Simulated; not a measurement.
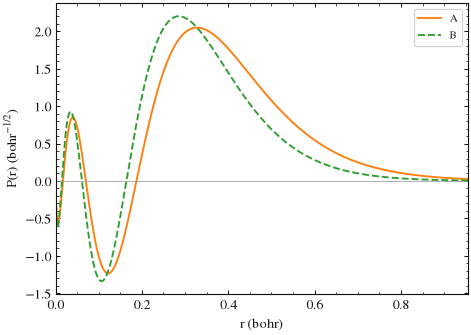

Two nuclei with the same 55 electrons, [Kr] 4d10 4f9 (4f5/2: 6, 4f7/2: 3), were computed: Am⁴⁰⁺; Fr³²⁺. The calculation used the in-house radial solver at this level: Dirac Kohn-Sham, PBEsol, spin-unpolarised, spherical densities, point nucleus.

The plot shows P(r) = r R(r) of the 4s orbital in both runs (large components where relativistic).

**Which curve belongs to which run?**

A is Fr³²⁺ (⟨r⟩ = 0.341 bohr, eigenvalue −2098 eV); B is Am⁴⁰⁺ (⟨r⟩ = 0.296 bohr, eigenvalue −2969 eV). The larger nuclear charge pulls the orbital in.

Run times: two timed runs behind this needed 0.18 s of wall time each, on one thread (processor not recorded).
